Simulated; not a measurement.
# FLiSe2 (SMILES [F][Li]1[Se][Se]1) (triplet): what the fields show

Input file:

```
crystal:
  periodic: [false, false, false]
  atoms:
    - {symbol: F, position_ang: [-1.074686, 1.801237, 1.821379]}
    - {symbol: Li, position_ang: [-2.120968, 2.956910, 1.419082]}
    - {symbol: Se, position_ang: [0.547846, 3.085021, 0.403983]}
    - {symbol: Se, position_ang: [-0.926964, 4.648139, -0.119285]}
basis:
  gaussian: {orbitals: def2-TZVPD}
magnetization: {spin_polarized: true, initial_magnetization: 2}
hamiltonian: {xc: {name: PBE0}}
output: {forces: true, orbitals: {seedname: orbitals}}
```

Command:

```sh
dft run input.yaml --threads 1 --pin off --max-ram 2610MiB --events-out events.jsonl --progress --plain --runs-dir runs
```

Geometry: PBE0-D3(BJ)/def2-SVP.

Theory: isolated molecule in a Gaussian basis; Kohn-Sham density functional theory, functional PBE0.

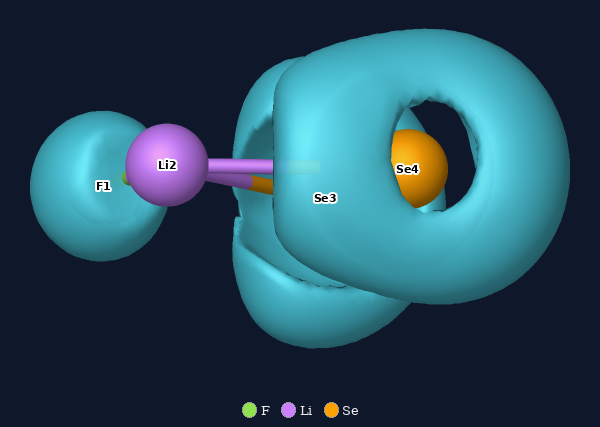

Figure 1. Isosurface of the electron localisation function at 0.75 (cyan), seen from one side. Core shells and regions of very low density are left out.

Q: Identify the bonds, lone pairs and shells in this picture.

A: At this value the surface marks out one region wrapped around F (its valence shell) and two regions wrapped around Se (the valence shell of each). Along the contacts the grid gives the following. Li–F (1.61 Å): the ELF peaks at about 0.85 in the valence shell of F, 0.5 Å from its nucleus, and falls to about 0.25 next to Li: a closed-shell, largely ionic contact. Se–Se (2.21 Å): the ELF peaks at about 0.75 between the atoms.

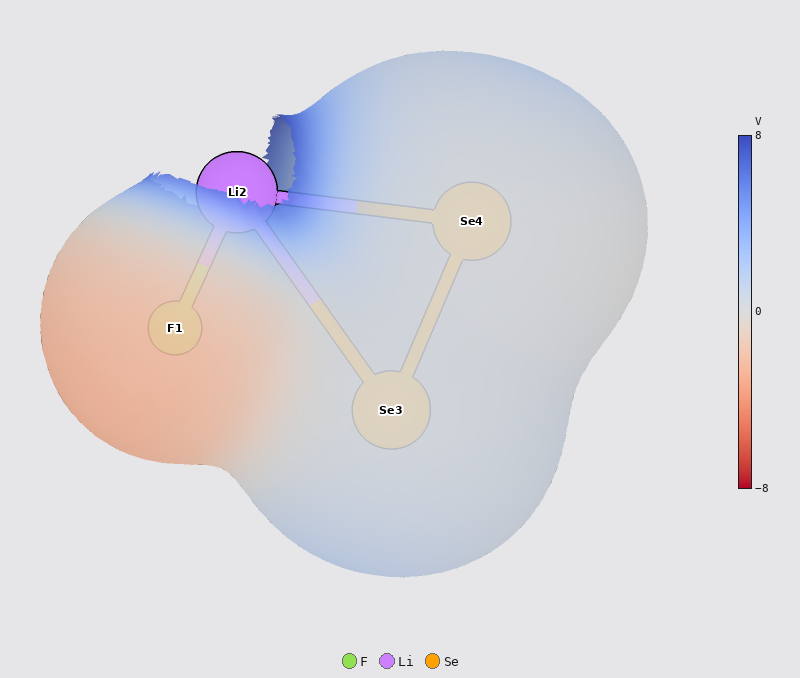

Figure 2. The electrostatic potential painted on the density surface at 0.004 e/bohr³, seen at a tilt; the colour scale runs from red (negative) to blue (positive).

Q: Which sites attract a positive test charge, and which a negative one?

A: A positive charge is drawn to the negative regions and a negative charge to the positive ones. The most negative region (about −2.5 V) lies over F1, the most positive (about +6.4 V) over Li2.

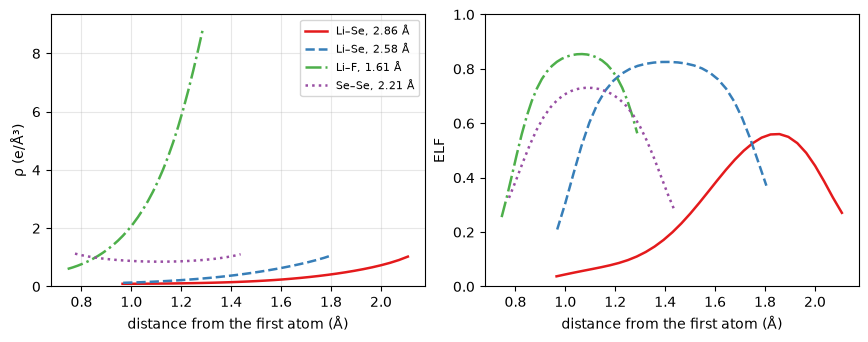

Figure 3. Total electron density and ELF along straight lines between neighbouring atoms. The curves leave out the atomic cores.

Q: Compare the contacts.

A: Li–Se (2.86 Å): ρ at the midpoint is about 0.16 e/Å³; the ELF peaks at about 0.55 in the valence shell of Se, 1.0 Å from its nucleus, and is about 0.20 at the midpoint: a closed-shell, largely ionic contact.
Li–Se (2.58 Å): ρ at the midpoint is about 0.28 e/Å³; the ELF peaks at about 0.85 in the valence shell of Se, 1.2 Å from its nucleus, and falls to about 0 next to Li (an ionic contact with no shared pair).
Li–F (1.61 Å): ρ is about 0.78 e/Å³ halfway; the ELF peaks at about 0.85 in the valence shell of F, 0.5 Å from its nucleus, and falls to about 0.25 next to Li; an ionic contact with no shared pair.
Se–Se (2.21 Å): ρ at the midpoint is about 0.85 e/Å³; the ELF peaks at about 0.75 between the atoms.

Time and hardware: the run behind this (4 atoms in its input) took 18 s (wall time) on one thread of Arm Neoverse V1. The host was shared, so the time is rough. The program was a development build.
